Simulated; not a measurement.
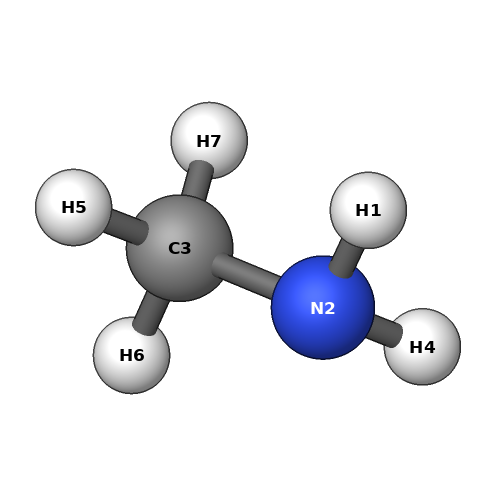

The questions are on Mulliken charges. The geometry was computed by an optimisation with PBE0-D4/def2-TZVP. Method: RKS PBE0-D4/def2-TZVP.

Give the Mulliken charges atom by atom.

| atom | value (e) |
| --- | --- |
| H1 | 0.22 |
| N2 | −0.52 |
| C3 | −0.27 |
| H4 | 0.22 |
| H5 | 0.12 |
| H6 | 0.12 |
| H7 | 0.10 |

Mulliken values depend strongly on the basis set and can even reverse the polarity of a bond.

Cost: a run of the PBE0-D4/def2-TZVP vibrational analysis behind this (7 atoms in its input) took 7 s of wall time on 8 threads of Arm Neoverse V2. The host was shared, and the program was a development build.
